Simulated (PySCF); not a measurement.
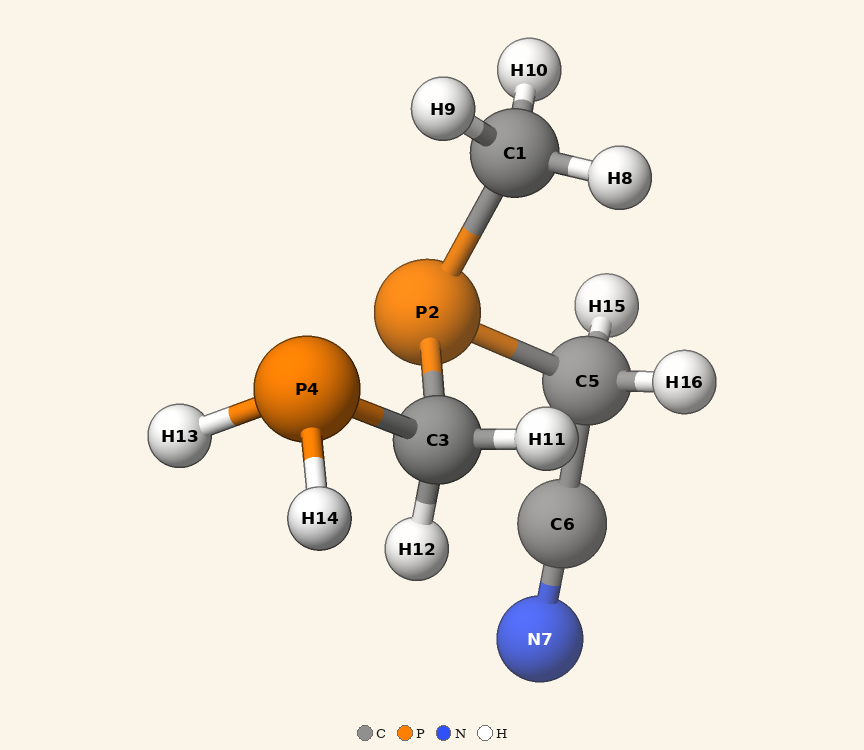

The computed structure is the end point of a PBE0-D3(BJ)/def2-SVP optimisation. No frequency run is at hand to confirm it as a minimum. Method: GIAO PBE0/pcSseg-1 NMR shielding, non-relativistic, gas phase (PySCF 2.14.0), and the same with a continuum solvent (IEF-PCM, Bondi radii x 1.2, gas-phase geometry).

How do dipole (D), HOMO–LUMO gap (eV), σ(N7) (ppm), σ(C6) (ppm), σ(H16) (ppm) change in benzene (ε = 2.3), dichloromethane (ε = 8.9)?

```csv
medium,dipole (D),HOMO–LUMO gap (eV),σ(N7) (ppm),σ(C6) (ppm),σ(H16) (ppm)
gas phase,3.66,7.16,−41.5,63.0,29.59
benzene,4.19,7.17,−30.2,59.9,29.34
dichloromethane,4.70,7.16,−20.5,57.0,29.05
```

Time and hardware: 3 timed runs behind this (PBE0/pcSseg-1 NMR shielding; inputs of 16 atoms) needed 21 to 24 s of wall time each, on one thread of Arm Neoverse V1. The hosts were shared with other jobs, which can slow a run.
